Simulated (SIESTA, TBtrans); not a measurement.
# 7 layers of VN(001) between V(100) leads (relaxed at zero bias, lead layers held): electron transport, part 3 of 3

Aim: how much does the transmission of 7 layers of VN(001) between V(100) leads (relaxed at zero bias, lead layers held) hang on the level of theory, and what does each level cost? The current runs along the third cell vector; the first and last atoms are layers of the leads.

SIESTA 5.4.2 and TBtrans 5.4.2; PBE, numerical atomic orbitals (DZP), PseudoDojo norm-conserving files converted to PSML; other levels are named step by step (the session's first sound run).

So far, transmission at the Fermi level: step 5 (T(E) at 0 V, case PBE, DZP, periodic) 0.385. Also open channels of the lead: step 5 2.54.

### Step 6. The junction at zero bias, case basis SZP

This step: PBE, numerical atomic orbitals (SZP), PseudoDojo norm-conserving files converted to PSML; periodic run of the junction (SIESTA 5.4.2).

Changed here: basis SZP. A smaller basis is cheaper as a rule and a larger one more complete; the conductance shows what that is worth. The electrode was run again at this level first.

Input file DEV.fdf:

```
SystemLabel DEV
NumberOfAtoms 31
NumberOfSpecies 2
%block ChemicalSpeciesLabel
  1 23 V
  2 7 N
%endblock ChemicalSpeciesLabel
LatticeConstant 1.0 Ang
%block LatticeVectors
  2.990000 0.000000 0.000000
  0.000000 2.990000 0.000000
  0.000000 0.000000 40.300000
%endblock LatticeVectors
AtomicCoordinatesFormat Ang
%block AtomicCoordinatesAndAtomicSpecies
  0.000000 0.000000 0.747500 1
  1.495000 1.495000 2.242500 1
  0.000000 0.000000 3.737500 1
  1.495000 1.495000 5.232500 1
  0.000000 0.000000 6.727500 1
  1.495000 1.495000 8.222500 1
  -0.000000 -0.000000 9.785205 1
  1.495000 1.495000 11.279685 1
  1.495000 1.495000 13.193313 2
  -0.000000 -0.000000 13.304201 1
  0.000000 0.000000 15.301604 2
  1.495000 1.495000 15.218369 1
  1.495000 1.495000 17.323647 2
  0.000000 -0.000000 17.404084 1
  0.000000 -0.000000 19.396536 2
  1.495000 1.495000 19.397782 1
  1.495000 1.495000 21.477837 2
  0.000000 -0.000000 21.386274 1
  0.000000 -0.000000 23.501179 2
  1.495000 1.495000 23.589251 1
  1.495000 1.495000 25.607421 2
  -0.000000 -0.000000 25.503210 1
  1.495000 1.495000 27.521042 1
  0.000000 -0.000000 28.995553 1
  1.495000 1.495000 30.523693 1
  0.000000 0.000000 32.077500 1
  1.495000 1.495000 33.572500 1
  0.000000 0.000000 35.067500 1
  1.495000 1.495000 36.562500 1
  0.000000 0.000000 38.057500 1
  1.495000 1.495000 39.552500 1
%endblock AtomicCoordinatesAndAtomicSpecies
XC.Functional GGA
XC.Authors PBE
PAO.BasisSize SZP
PAO.EnergyShift 0.01 Ry
PAO.SplitNorm 0.15
Mesh.Cutoff 300 Ry
ElectronicTemperature 300 K
Spin non-polarized
MaxSCFIterations 200
SCF.MustConverge true
SCF.DM.Tolerance 0.0001
SCF.H.Tolerance 0.001 eV
SCF.Mixer.Method Pulay
SCF.Mixer.Weight 0.05
SCF.Mixer.History 10
WriteMullikenPop 1
%block kgrid.MonkhorstPack
  10 0 0 0.0
  0 10 0 0.0
  0 0 2 0.0
%endblock kgrid.MonkhorstPack
%block TS.Elecs
  Left
  Right
%endblock TS.Elecs
%block TS.Elec.Left
  HS ELEC.TSHS
  DM-init bulk
  chemical-potential Left
  semi-inf-direction -A3
  electrode-position 1
  bulk true
  Eta 0.0001 eV
  Out-of-core true
  tbt.Out-of-core false
%endblock TS.Elec.Left
%block TS.Elec.Right
  HS ELEC.TSHS
  DM-init bulk
  chemical-potential Right
  semi-inf-direction +A3
  electrode-position end -1
  bulk true
  Eta 0.0001 eV
  Out-of-core true
  tbt.Out-of-core false
%endblock TS.Elec.Right
%block TS.ChemPots
  Left
  Right
%endblock TS.ChemPots
%block TS.ChemPot.Left
  mu V/2
  contour.eq
    begin
      C-Left
      T-Left
    end
%endblock TS.ChemPot.Left
%block TS.Contour.C-Left
  part circle
  from -90.0 eV + V/2 to -10 kT + V/2
  points 40
  method g-legendre
%endblock TS.Contour.C-Left
%block TS.Contour.T-Left
  part tail
  from prev to inf
  points 10
  method g-fermi
%endblock TS.Contour.T-Left
%block TS.ChemPot.Right
  mu -V/2
  contour.eq
    begin
      C-Right
      T-Right
    end
%endblock TS.ChemPot.Right
%block TS.Contour.C-Right
  part circle
  from -90.0 eV - V/2 to -10 kT - V/2
  points 40
  method g-legendre
%endblock TS.Contour.C-Right
%block TS.Contour.T-Right
  part tail
  from prev to inf
  points 10
  method g-fermi
%endblock TS.Contour.T-Right
TS.Elecs.Neglect.Principal true
TS.Contours.Eq.Pole 2.5 eV
%block TS.Contours.nEq
  neq
%endblock TS.Contours.nEq
%block TS.Contour.nEq.neq
  part line
  from -|V|/2 - 5 kT to |V|/2 + 5 kT
  delta 0.02 eV
  method mid-rule
%endblock TS.Contour.nEq.neq
Diag.ParallelOverK true
SaveElectrostaticPotential true
DM.UseSaveDM true
SolutionMethod diagon
TS.HS.Save true
```

Run with:

```console
$ OMP_NUM_THREADS=1 mpirun -n 4 siesta DEV.fdf > szp.scf0.out
```

The log of the run:

```text
[...]
initatomlists: Number of atoms, orbitals, and projectors:     31   375   488
siesta: k-grid: Number of k-points = 116
Attempting to read DM from file... Failed...
InitMesh: MESH = 32 x 32 x 432 = 442368
[...]
iscf     Eharris(eV)        E_KS(eV)     FreeEng(eV)     dDmax    Ef(eV) dHmax(eV)
[...]
scf:   53   -50166.405743   -50166.405742   -50166.495378  0.000024 -5.661394  0.001545
   scf:   54   -50166.405742   -50166.405742   -50166.495378  0.000015 -5.661395  0.001280
   scf:   55   -50166.405743   -50166.405743   -50166.495378  0.000003 -5.661382  0.001034
   scf:   56   -50166.405743   -50166.405743   -50166.495378  0.000006 -5.661379  0.000886
[...]
SCF Convergence by DM+H criterion
max |DM_out - DM_in|         :     0.0000057325
max |H_out - H_in|      (eV) :     0.0008863129
SCF cycle converged after 56 iterations
siesta:         Total =  -50166.405743
siesta:         Fermi =      -5.661379
Job completed
```

Elapsed: 6.5 min, on 4 MPI ranks of Arm Neoverse V2, shared host; peak memory 1.1 GiB.

Numbers from this step:

```
free energy  : -50166.4954 eV
Fermi energy : -5.661 eV
orbitals     : 375
lead step    : 0.02572 eV
```

The potential energy less E_F, planar mean oscillates, so the rows of the table below give means over windows of 1.54 Å about each position, cut where the curve ends. Its first 14 maxima inside the range that stand out by 2 % of the span (Å: eV): 1.5: -6.39, 3.0: -6.39, 4.5: -6.41, 6.1: -6.67, 7.6: -6.66, 9.0: -5.55, 10.4: -6.66, 12.2: -2.05, 14.3: -3.68, 16.2: -1.99, 18.4: -3.22, 20.4: -3.27, 22.5: -1.73, 24.6: -3.84. Its first 14 minima: 0.8: -20.3, 2.3: -20.4, 3.7: -21.0, 5.2: -21.0, 6.7: -21.0, 8.2: -20.9, 9.8: -20.9, 11.3: -21.0, 13.3: -29.6, 15.2: -30.0, 17.4: -29.9, 19.4: -30.4, 21.4: -29.7, 23.5: -29.7.

Electrostatic, planar mean. Potential energy less E_F, planar mean against z; means over each step:

```tsv
z (Å)	potential energy less E_F, planar mean (eV)
0.77	-12.8
2.31	-12.9
3.85	-12.9
5.39	-12.9
6.93	-13.0
8.47	-12.4
10.01	-12.8
11.55	-11.4
13.09	-16.4
14.63	-13.5
16.17	-8.41
17.71	-16.0
19.25	-17.0
20.79	-13.1
22.33	-8.26
23.87	-16.2
25.41	-16.9
26.95	-9.56
28.49	-13.4
30.03	-12.7
31.57	-12.5
33.11	-13.1
34.65	-13.0
36.19	-13.1
37.73	-13.0
39.27	-12.9
```

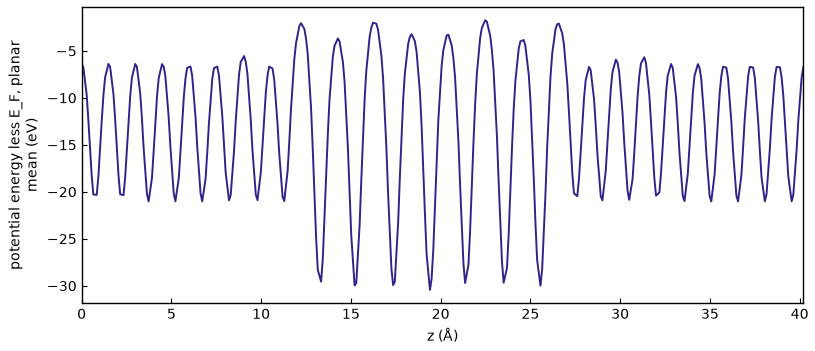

Potential energy less E_F, planar mean, plotted against z.

Counted from each run's Fermi level, the end layer's on-site energies lie 0.026 eV from those of the bulk electrode, a small step on average. The largest force on an atom between the electrode layers is 0.31 eV/Å.

### Step 7. T(E) at 0 V, case basis SZP

This step: PBE, numerical atomic orbitals (SZP), PseudoDojo norm-conserving files converted to PSML; Hamiltonian of the periodic cell between leads' self-energies (TBtrans 5.4.2).

Input file TBT.fdf:

```
TS.Voltage 0 eV
TBT.HS DEV.TSHS
%block TBT.k
  18 0 0 0.0
  0 18 0 0.0
  0 0 1 0.0
%endblock TBT.k
%block TBT.Contour.line
  from -1.02 eV to 1.02 eV
  delta 0.04 eV
  method mid-rule
%endblock TBT.Contour.line
TBT.T.Bulk true
TBT.DOS.Gf true
TBT.T.Eig 0
TBT.Elecs.Eta 0.0001 eV
%include DEV.fdf
```

Run with:

```console
$ OMP_NUM_THREADS=1 mpirun -n 4 tbtrans TBT.fdf > szp.tbt0.out
```

The log of the run:

```text
[set-up: chosen lines alone; mixer, timer, moment and ruler lines and repeats of a warning are left out throughout]
                           *  WELCOME TO TBtrans  *
reinit: Reading from file TBT.fdf
reinit: System Label: DEV
tbt: Number of transport k-points = 164
tbt: Electronic temperature (reference)             =  300.0000 K
tbt: No applied bias
tbt:           >> Electrodes <<
tbt: >> Left
tbt:   Chemical shift                               =    0.000000 eV
tbt:   Electronic temperature                       =  300.000000 K
[...]
tbt:   Chemical shift                               =    0.000000 eV
tbt:   Electronic temperature                       =  300.000000 K
tbt:   Electrode self-energy imaginary Eta          =  0.1000E-03 eV
ts:              >> TBtrans contour <<
 Left principal cell is perfect!
 Right principal cell is perfect!
Region (19): [A]-device
  [ 7 -- 25 ]
  [ 1 -- 6 ]
  [ 26 -- 31 ]
  [ 22 -- 25 ]
Region (4): [TRI] device region
tbt: [memory] sum of electrode and sparse: 9.542 MB
tbt: Estimated file size of DEV.TBT.nc: 12.071 MB
[...]
Currents (ensure entire Fermi function window):
Left -> Right, V [V] / I [A]:  0.00000     V /  0.00000     A
Left -> Right, V [V] / P [W]:  0.00000     V /  0.00000     W
```

Wall time 1.8 min (4 MPI ranks); peak memory 0.21 GiB.

Numbers from this step:

| Property | Result |
| --- | --- |
| transmission at the Fermi level | 0.3922 |
| open channels of the lead | 2.562 |
| conductance | 0.3958 G₀ |
| conductance per area | 3.43e14 S/m² |

One spin. The transmission by energy, zero at the Fermi level:

```tsv
energy (eV)	transmission
-1.000	0.343
-0.880	0.326
-0.760	0.288
-0.640	0.261
-0.520	0.203
-0.400	0.204
-0.280	0.256
-0.160	0.283
-0.040	0.320
0.000	0.392
0.040	0.493
0.120	0.482
0.160	0.391
0.280	0.388
0.400	0.275
0.520	0.140
0.600	0.201
0.640	0.135
0.760	0.138
0.880	0.190
1.000	0.196
```

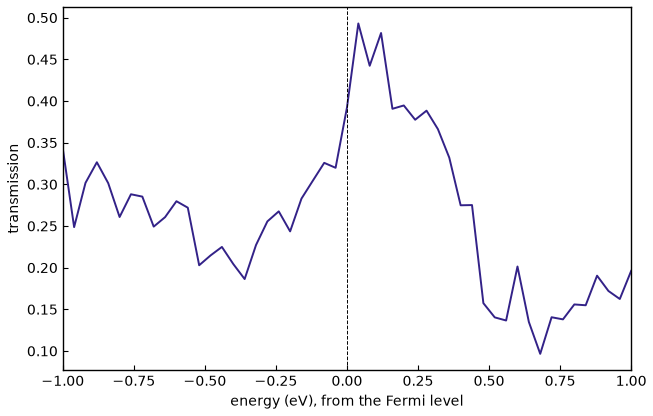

Transmission, plotted against energy.

The conductance is 0.396 G0, 0.92 % over that of the case PBE, DZP, periodic. Per area that is a resistance of 0.00292 Ω µm², or 2.45 fΩ m² once the contact resistance of the lead's 2.504 channels (thermal mean) is taken off.

### Step 8. Levels compared

This step: transmission of one junction over levels of basis, functional and code, with cost (SIESTA post-processed).

The levels are set side by side. They share one geometry, unless a row names other leads, so they differ by the settings that each row names.

Times from shared hosts. Ladder, by row:

```tsv
level	program	T at E_F, sum over listed spins	conductance (G0)	r.m.s. of T(E) from the first row	core-minutes, all zero-bias steps
PBE, DZP, periodic	TBtrans	0.3853	0.3922	0	90.13
basis SZP	TBtrans	0.3922	0.3958	0.03394	34.07
```

1e-10 stands for smaller values and for energies where a level's lead has no channel. Table of transmission by energy, zero at the Fermi level:

```tsv
energy (eV)	PBE, DZP, periodic	basis SZP
-1.000	0.325	0.343
-0.880	0.353	0.326
-0.840	0.303	0.301
-0.760	0.344	0.288
-0.680	0.283	0.249
-0.520	0.242	0.203
-0.400	0.219	0.204
-0.240	0.247	0.268
-0.080	0.303	0.326
0.000	0.385	0.392
0.040	0.475	0.493
0.080	0.458	0.442
0.240	0.402	0.378
0.400	0.249	0.275
0.520	0.175	0.140
0.680	0.140	0.0965
0.800	0.251	0.156
0.840	0.178	0.155
0.960	0.255	0.162
1.000	0.212	0.196
```

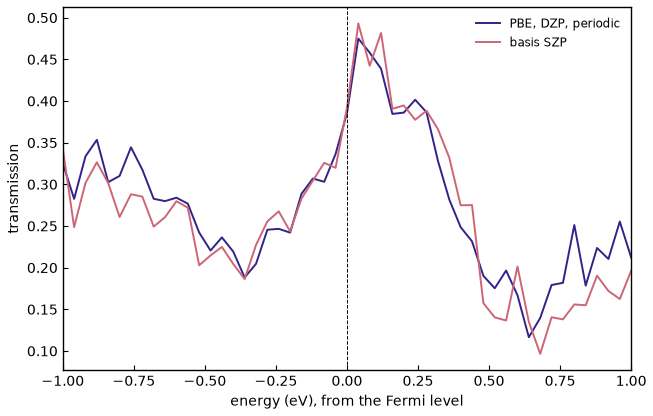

Transmission against energy.

### Step 9. Outcome

```yaml
conductance_pbe_dzp_periodic: 0.392 G₀
conductance_basis_szp: 0.396 G₀
largest_force_component_left_on_a_free_atom_in_the_relaxation_shown_at_its_settings: 0.0786 eV/Å
```

What this shows: The conductance is 0.392 G0 by PBE, DZP, periodic and spans 0.392 (PBE, DZP, periodic) to 0.396 G0 (basis SZP) over the 2 levels of the ladder counted here; side tests aren't counted. So the choice hardly matters here. In the case PBE, DZP, periodic the junction passes 16 % of what the lead's channels allow. Among rungs that give a conductance the cost spans 34 to 90 core-minutes on shared hosts, where costs within about 30 % count as alike and the number of cycles enters too; among the ladder's rungs the cheapest within 10 % of the conductance by PBE, DZP, periodic is basis SZP, a match at the Fermi level that need not hold over the whole curve. In the case PBE, DZP, periodic T(E) doesn't run one way near the Fermi level; it lies from 0.30 to 0.47 within 0.08 eV. The transverse mesh and the energy step were not refined, so the conductance is not shown to be converged. The film is strained to the lead's lattice, with one termination and registry. Of the session's 8 records, 1 is not shown: repeated electrode runs and relaxations, cycles of the same form as earlier ones, some side tests of settings, or summaries that rest on unsound runs.

[Logs are printed without paths, hosts, clocks, repeated set-up lines and the standing remarks that a program may print on its own settings, such as how far it seeks lower states.]

[Hosts, paths, dates, database ids (printed as entryN), source tags and the programs' standing remarks are cut or masked in the printed files.]

[The hand estimate by Mott's formula is printed only where it lies within 25 % of the full integral.]
